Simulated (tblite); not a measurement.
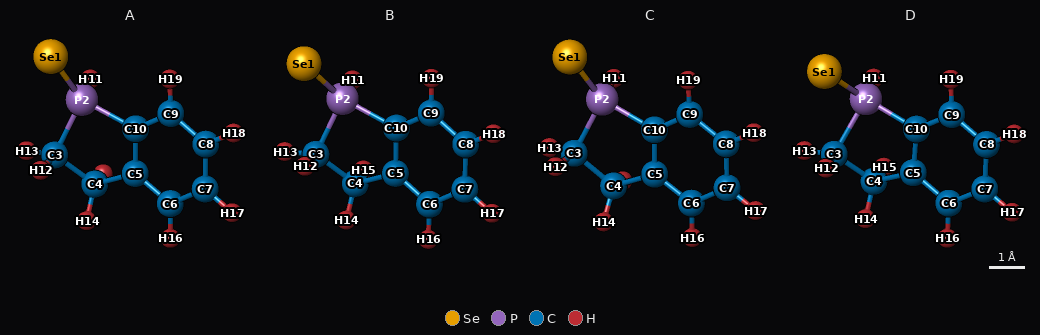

4 geometries from one relaxation of C8H9PSe, in shuffled order. Style: ball-and-stick. Shown at a tilt.

Method: tblite, GFN2-xTB geometry optimisation, gas phase. 

> Order the frames from highest to lowest energy.

D, B, A, C. They are steps 0, 6, 21, 60, at +20.3 kcal/mol, +3.81 kcal/mol, +0.65 kcal/mol relative to the last. Over 60 geometry steps the energy falls by 20.3 kcal/mol. Se1 moves most after the best rigid fit: 0.46 Å. Largest moves by element: Se 0.46 Å, H 0.40 Å, P 0.26 Å, C 0.15 Å. Some distances before and after: C4–C5 1.464 → 1.503 Å, C4–H15 1.126 → 1.095 Å, C5–C10 1.366 → 1.396 Å, P2–H11 1.376 → 1.403 Å. Among the angles between lasting bonds that change: Se1–P2–C3 96.5° → 120.2°, C3–P2–H11 112.3° → 102.4°, P2–C3–C4 96.0° → 105.8°. Cost: 0.6 s on 1 thread of Arm Neoverse V1, with other jobs on the host.
